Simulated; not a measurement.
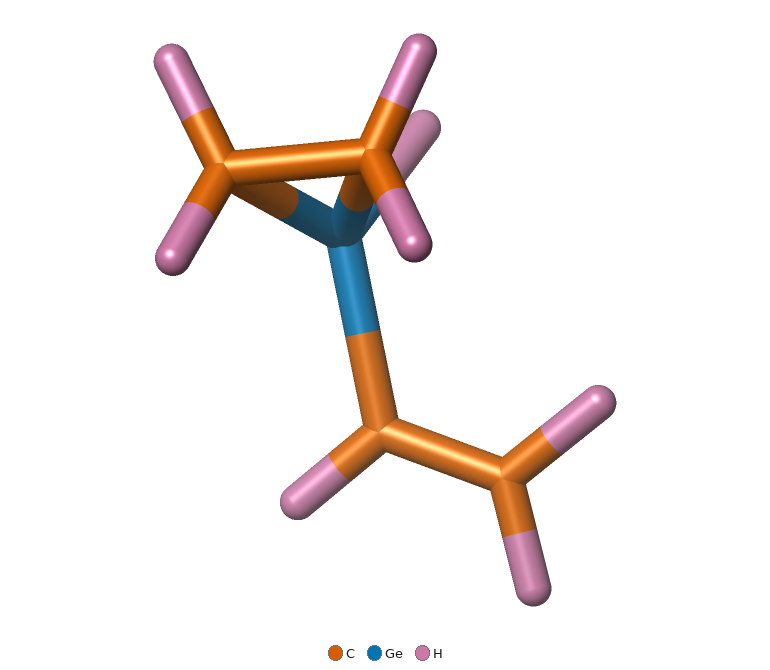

Starting geometry of the run.

Input file:

```yaml
crystal:
  periodic: [false, false, false]
  atoms:
    - {symbol: C, position_ang: [-2.248500, -0.317900, -0.104500]}
    - {symbol: C, position_ang: [-1.297100, -0.829300, 0.561900]}
    - {symbol: Ge, position_ang: [0.258800, 0.185200, 0.956800]}
    - {symbol: C, position_ang: [1.188600, 0.750600, -0.741500]}
    - {symbol: C, position_ang: [1.892100, -0.315600, -0.098100]}
    - {symbol: H, position_ang: [-2.241900, 0.775400, -0.447700]}
    - {symbol: H, position_ang: [-3.156500, -0.852700, -0.343100]}
    - {symbol: H, position_ang: [-1.319600, -1.844900, 0.873500]}
    - {symbol: H, position_ang: [0.173500, 1.500700, 1.847500]}
    - {symbol: H, position_ang: [1.587600, 1.746100, -0.682700]}
    - {symbol: H, position_ang: [0.548500, 0.404600, -1.617400]}
    - {symbol: H, position_ang: [2.864200, 0.043700, 0.386300]}
    - {symbol: H, position_ang: [1.770600, -1.280500, -0.576200]}
basis:
  gaussian: {orbitals: def2-SVP}
hamiltonian: {xc: pbe, dispersion: d4}
relax: {f_tol: 0.03, max_steps: 200}
```

It was started with:

```sh
dft run in.yaml --threads 2 --pin off --events-out ev --progress --plain --max-ram 22528MiB --backend cpu
```

What the program printed (its end):

```
1447 factors; their error is unknown
mean field -60769.93684836 eV, -2233.2539878346 hartree, gradient 1.8e-5 eV, S^2 0.000000; 1 other end points of the search recorded, 0 dependent functions left out
the calculation of the forces begins
reference -60769.93688543 eV, -2233.2539891968 hartree; 32, 32 occupied and 96, 96 virtual orbitals, 1447 factors
Total energy: -60770.20972049 eV, -2233.2640157005 hartree
Atom 0 at    -2.137037    -0.645228    -0.334233 Å, force     0.025750     0.027115     0.009069 eV/Å
Atom 1 at    -1.449046    -0.514613     0.817382 Å, force    -0.023684    -0.013175    -0.010412 eV/Å
Atom 2 at     0.296350     0.304389     0.958115 Å, force    -0.006709    -0.002734    -0.000903 eV/Å
Atom 3 at     1.121877     1.047615    -0.661831 Å, force     0.008572    -0.007968     0.000792 eV/Å
Atom 4 at     1.718526    -0.305725    -0.262647 Å, force     0.008162     0.013172     0.005004 eV/Å
Atom 5 at    -1.760105    -0.247538    -1.293510 Å, force    -0.011058    -0.022936     0.026577 eV/Å
Atom 6 at    -3.114720    -1.155886    -0.368066 Å, force     0.001772     0.001185    -0.006755 eV/Å
Atom 7 at    -1.882312    -0.917251     1.751656 Å, force     0.012474     0.006299    -0.020705 eV/Å
Atom 8 at     0.727136     0.869782     2.322003 Å, force     0.001234    -0.000715    -0.001348 eV/Å
Atom 9 at     1.759524     1.939796    -0.543067 Å, force    -0.000247    -0.008973    -0.004396 eV/Å
Atom 10 at     0.509039     1.081372    -1.579139 Å, force    -0.006810     0.004533     0.002563 eV/Å
Atom 11 at     2.757770    -0.318177     0.107072 Å, force    -0.005519    -0.001688    -0.001177 eV/Å
Atom 12 at     1.473297    -1.173138    -0.898934 Å, force    -0.003936     0.005884     0.001690 eV/Å
Dipole moment:    -0.061255    -0.034115    -0.019323 e Å
```

Time and hardware: the run behind this (13 atoms in its input) needed 44 s on 2 threads of AMD EPYC 7R13. The host was shared, and the program was a development build.
